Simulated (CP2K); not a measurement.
# ZnSiNH4Cl (SMILES [SiH3][NH][Zn][Cl]): GFN1-xTB

What is the energy difference between two shapes of ZnSiNH4Cl at GFN1-xTB? 

The results are computed with CP2K 2026.2.

4 further runs of the same task are left out: 2 that didn't finish, 2 set aside as unsound or not needed.

**1. The molecule**

ZnSiNH4Cl: 8 atoms, total charge 0, spin state singlet. As SMILES, `[SiH3][NH][Zn][Cl]`. Geometry: a GFN2-xTB relaxation, a rough one for these elements and not checked as a minimum.

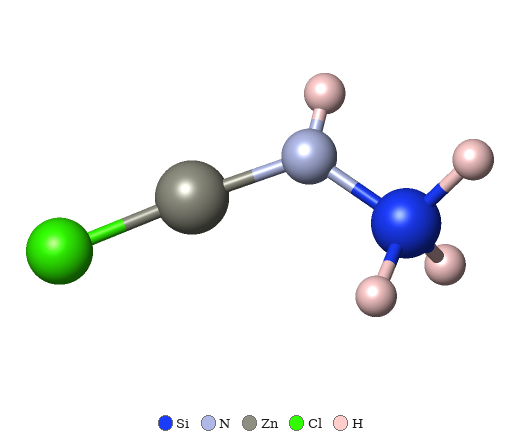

Viewed from a chosen angle; silicon blue, nitrogen light blue, zinc grey, chlorine green, hydrogen pink.

**2. Energy and gradient at GFN1-xTB**

File qs.inp:

```
&FORCE_EVAL
   METHOD Quickstep
   &DFT
      CHARGE 0
      MULTIPLICITY 1
      &QS
         METHOD XTB
         EPS_DEFAULT 1.0E-10
         &XTB
            GFN_TYPE 1
            CHECK_ATOMIC_CHARGES F
         &END XTB
      &END QS
      &POISSON
         PERIODIC NONE
         POISSON_SOLVER ANALYTIC
      &END POISSON
      ! self-consistent field
      &SCF
         SCF_GUESS ATOMIC
         EPS_SCF 1.0E-06
         MAX_SCF 80
         &DIAGONALIZATION
            ALGORITHM STANDARD
         &END DIAGONALIZATION
         &MIXING
            METHOD BROYDEN_MIXING
            ALPHA 0.3
            NBUFFER 8
         &END MIXING
      &END SCF
      ! extra output
      &PRINT
         &MOMENTS
            PERIODIC F
            REFERENCE COM
            MAX_MOMENT 1
         &END MOMENTS
         &MO ON
            ENERGIES T
            OCCUPATION_NUMBERS T
            NDIGITS 6
            &EACH
               QS_SCF 0
            &END EACH
            ADD_LAST NUMERIC
         &END MO
         &HIRSHFELD OFF
         &END HIRSHFELD
      &END PRINT
   &END DFT
   &SUBSYS
      ! vacuum box
      &CELL
         ABC [angstrom] 12.3 15 14
         PERIODIC NONE
      &END CELL
      &COORD
         Si     5.995230     9.250765     7.611855
         N      5.709640     7.547735     7.668165
         Zn     5.976260     6.323145     6.314625
         Cl     6.903760     5.017785     4.992755
         H      4.993630     9.982215     6.817195
         H      5.937240     9.688815     9.007245
         H      7.318430     9.411855     7.005155
         H      4.981570     7.295105     8.317935
      &END COORD
   &END SUBSYS
   &PRINT
      &FORCES ON
      &END FORCES
   &END PRINT
&END FORCE_EVAL
&GLOBAL
   PROJECT qs
   RUN_TYPE ENERGY_FORCE
   PRINT_LEVEL MEDIUM
&END GLOBAL
```

Run with:

```
OMP_NUM_THREADS=1 cp2k.psmp -i qs.inp > qs.out 2>&1
```

Standard output:

```text
CP2K| version string:                                       CP2K version 2026.2
[...]
 GLOBAL| Method name                                                        CP2K
[...]
 GLOBAL| Run type                                                   ENERGY_FORCE
[...]
                             - Atoms:                                          8
[...]
                             - Spherical basis functions:                     34
[...]
 Number of electrons:                                                         22
[...]
     1 NoMix/Diag. 0.30E+00    0.0     1.61074871       -12.1833922115 -1.22E+01
[...]
    44 Broy./Diag. 0.30E+00    0.0     0.00000038       -12.3278043825 -1.80E-07
  *** SCF run converged in    44 steps ***
[...]
 TB_DIPOLE| Moment [Debye]         -1.76862729      -0.04419744       0.98281251
 TB_DIPOLE| Derivative [a.u.]       0.00000000       0.00000000       0.00000000
[...]
 ENERGY| Total FORCE_EVAL ( QS ) energy [hartree]            -12.327804893056442
 FORCES| Atomic forces [hartree/bohr]
 FORCES|   Atom     x               y               z               |f|
 FORCES|      1 -1.28513074E-03 -8.77708170E-03 -1.74349093E-03   9.04038079E-03
 FORCES|      2  1.19040059E-03  2.11247671E-02  3.94627103E-03   2.15231479E-02
 FORCES|      3  7.02530566E-04 -1.86899013E-03 -9.55308566E-04   2.21343348E-03
 FORCES|      4  9.03049087E-04 -2.68228619E-03 -2.74984359E-03   3.94611158E-03
 FORCES|      5  4.54831658E-03 -1.16778037E-03  3.67713120E-03   5.96424249E-03
 FORCES|      6  1.35045388E-03  5.24836420E-04 -5.71222797E-03   5.89310846E-03
 FORCES|      7 -3.40780646E-03  1.42634199E-03  2.07425057E-03   4.23675722E-03
 FORCES|      8 -4.00181349E-03 -8.57980717E-03  1.46321826E-03   9.57959342E-03
 FORCES| Sum     3.81639165E-17  1.82145965E-16  9.69276742E-17
 FORCES| Total atomic force                                       2.09829958E-16
[...]
```

Run time: 1 s. Hardware: 1 thread of Intel Xeon at 2.60GHz (Ice Lake), shared host; peak memory 0.19 GiB.

**3. The distorted shape, same level**

File gas.inp:

```
&GLOBAL
 PROJECT gas
 RUN_TYPE ENERGY_FORCE
 PRINT_LEVEL MEDIUM
&END

&FORCE_EVAL
 METHOD Quickstep
 &DFT
  CHARGE 0
  MULTIPLICITY 1
  &QS
   METHOD XTB
   EPS_DEFAULT 1.0E-10
   &XTB
    GFN_TYPE 1
    CHECK_ATOMIC_CHARGES F
   &END
  &END
  ! isolated system
  &POISSON
   PERIODIC NONE
   POISSON_SOLVER ANALYTIC
  &END
  &SCF
   SCF_GUESS ATOMIC
   EPS_SCF 1.0E-06
   MAX_SCF 80
   &DIAGONALIZATION
    ALGORITHM STANDARD
   &END
   &MIXING
    METHOD BROYDEN_MIXING
    ALPHA 0.3
    NBUFFER 8
   &END
  &END
  &PRINT
   &MOMENTS
    PERIODIC F
    REFERENCE COM
    MAX_MOMENT 1
   &END
   &MO ON
    ENERGIES T
    OCCUPATION_NUMBERS T
    NDIGITS 6
    &EACH
     QS_SCF 0
    &END
    ADD_LAST NUMERIC
   &END
   &HIRSHFELD OFF
   &END
  &END
 &END
 ! structure
 &SUBSYS
  &CELL
   ABC [angstrom] 12.4 15 14.1
   PERIODIC NONE
  &END
  &COORD
   Si     6.092958     9.183535     7.775727
   N      5.898802     7.507880     7.737084
   Zn     6.046328     6.303788     6.368988
   Cl     6.972176     5.004309     5.023880
   H      5.106252     9.995691     6.863280
   H      5.986318     9.611009     9.076120
   H      7.398555     9.469526     7.003156
   H      5.001445     7.249235     8.432062
  &END
 &END
 ! extra output
 &PRINT
  &FORCES ON
  &END
 &END
&END
```

Run with:

```
OMP_NUM_THREADS=1 cp2k.psmp -i gas.inp > gas.out 2>&1
```

Standard output:

```text
CP2K| version string:                                       CP2K version 2026.2
[...]
 GLOBAL| Method name                                                        CP2K
[...]
 GLOBAL| Run type                                                   ENERGY_FORCE
[...]
                             - Atoms:                                          8
[...]
                             - Spherical basis functions:                     34
[...]
 Number of electrons:                                                         22
[...]
     1 NoMix/Diag. 0.30E+00    0.0     1.60071909       -12.1632995388 -1.22E+01
[...]
    41 Broy./Diag. 0.30E+00    0.0     0.00000038       -12.3068761716  9.57E-07
  *** SCF run converged in    41 steps ***
[...]
 TB_DIPOLE| Moment [Debye]         -1.97902854      -0.34778895       1.34569507
 TB_DIPOLE| Derivative [a.u.]       0.00000000       0.00000000       0.00000000
[...]
 ENERGY| Total FORCE_EVAL ( QS ) energy [hartree]            -12.306876191190414
 FORCES| Atomic forces [hartree/bohr]
 FORCES|   Atom     x               y               z               |f|
 FORCES|      1  7.57629022E-03  1.98973509E-02 -6.57312658E-02   6.90934443E-02
 FORCES|      2 -5.78558513E-02 -1.30982546E-02  5.02869491E-02   7.77665805E-02
 FORCES|      3  2.88970671E-03 -5.76672398E-03 -6.20832600E-03   8.95258745E-03
 FORCES|      4 -7.49877211E-04 -8.60507460E-04 -6.51703449E-04   1.31434634E-03
 FORCES|      5  1.25723457E-02 -1.36967151E-02  1.83640269E-02   2.61323815E-02
 FORCES|      6  4.37832469E-04  1.05691490E-02  2.77917845E-02   2.97368777E-02
 FORCES|      7 -1.55749537E-02 -4.83590719E-03  1.65784216E-02   2.32553057E-02
 FORCES|      8  5.07045070E-02  7.79160842E-03 -4.04298868E-02   6.53163987E-02
 FORCES| Sum     6.93889390E-18  3.77302356E-16  4.85722573E-17
 FORCES| Total atomic force                                       3.80479277E-16
[...]
```

It took 1 s on 1 thread of Intel Xeon at 2.60GHz (Ice Lake), shared host; peak memory 0.2 GiB.

**4. Outcome**

Level: GFN1-xTB.

| quantity | value |
| --- | --- |
| first shape: total energy | -12.32780 Eh |
| first shape: dipole moment (from atomic charges alone) | 2.02 D |
| first shape: HOMO energy | -11.21 eV |
| first shape: dispersion energy | -7.11 kJ/mol |
| first shape: largest force on an atom | 1.107 eV/Å |
| distorted shape: total energy | -12.30688 Eh |
| distorted shape: dipole moment (from atomic charges alone) | 2.42 D |
| distorted shape: HOMO energy | -11.31 eV |
| distorted shape: dispersion energy | -7.10 kJ/mol |
| distorted shape: largest force on an atom | 3.999 eV/Å |
| energy change with the atoms displaced | 0.569 eV |

**Reading.** With the atoms displaced the energy rises by 0.57 eV (54.9 kJ/mol). The first shape isn't relaxed at this level, so the change isn't measured from a minimum. The largest force (first shape) is 1.11 eV/Å: the shape isn't a stationary point for this species at this level. The dipole (first shape) comes from point charges on the atoms alone, without atomic dipoles, so it is partial. The dipole (distorted shape) comes from point charges on the atoms alone, without atomic dipoles, so it is partial.
